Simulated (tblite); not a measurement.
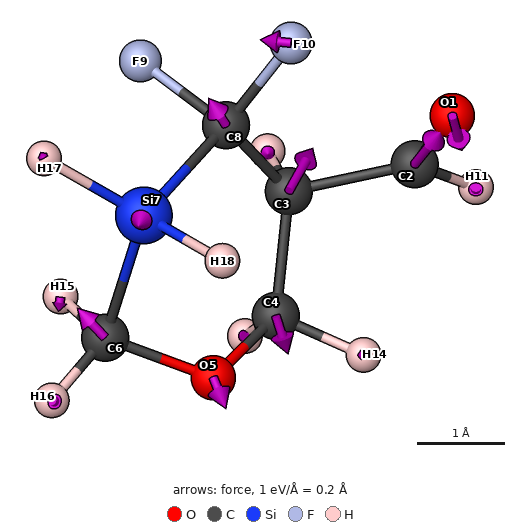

Starting geometry of C₅H₈F₂O₂Si with the computed forces as purple arrows. A ball-and-stick model, seen at a tilt.

These are results of GFN2-xTB geometry optimisation, gas phase (tblite 0.8.0), not measurements. 

Q: Is this structure relaxed? If not, where do the atoms go?

A: It isn't relaxed: the largest force vector, on a C atom, is 4.40 eV/Å. The final displacements have little in common with the starting forces (cosine between the two patterns 0.06). The largest move after the best rigid fit is that of an O atom, 1.81 Å. Largest moves by element: O 1.81 Å, H 1.51 Å, C 0.85 Å, F 0.74 Å, Si 0.27 Å. Near-neighbour distances that change, for instance: O–Si 3.920 → 2.642 Å, C–C 1.467 → 1.556 Å, C–Si 1.870 → 1.939 Å, C–C 1.464 → 1.526 Å. Among the angles between lasting bonds that change: O–C–Si 100.5° → 114.6°, C–C–C 122.7° → 108.8°, C–Si–H 107.4° → 121.2°. Among other motions, torsion angles change about C–C by about 70°, C–C by about 50°, C–Si by about 40°. The energy falls by 38.7 kcal/mol in 97 geometry steps.

Cost: the GFN2-xTB geometry optimisation behind this (18 atoms in its input) needed 0.86 s of wall time on one thread of Arm Neoverse V1, with a peak memory of 0.16 GiB. The host was shared with other jobs, which can slow a run.
